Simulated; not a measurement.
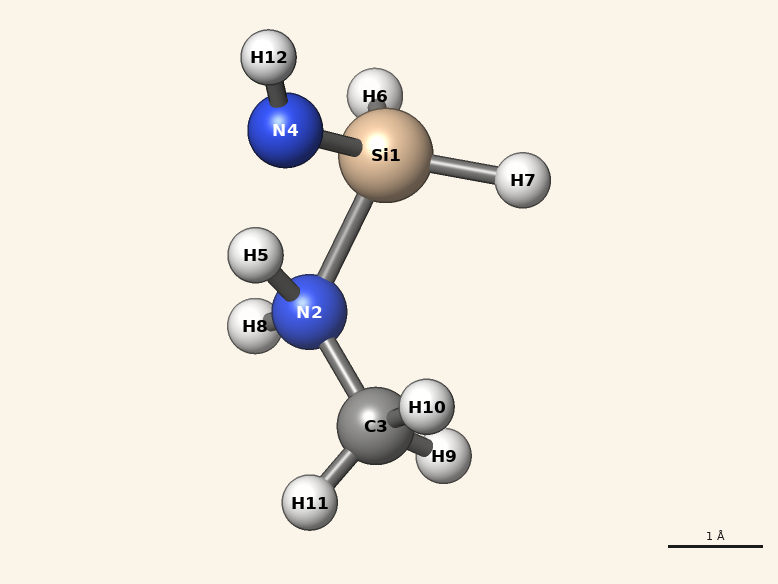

Orthographic view with a scale bar. The computed structure is the end point of a PBE0-D4/def2-TZVP saddle-point search.

Write Cartesian coordinates in Å in the frame of the picture: x to the right, y up, z towards the viewer, origin at the mean of the atomic positions.

```xyz
12
CH8N2Si
Si   0.37   1.28  -0.26
N   -0.44  -0.39  -0.37
C    0.26  -1.60   0.03
N   -0.70   1.54   0.96
H   -1.02   0.21   0.50
H    0.25   1.91  -1.62
H    1.83   1.01  -0.05
H   -1.02  -0.54  -1.20
H    0.98  -1.92  -0.73
H    0.80  -1.40   0.95
H   -0.44  -2.42   0.21
H   -0.88   2.32   1.57
```

The calculation behind this (12 atoms in its input) needed 20 s of wall time on 4 threads (processor not recorded). The program was a development build.
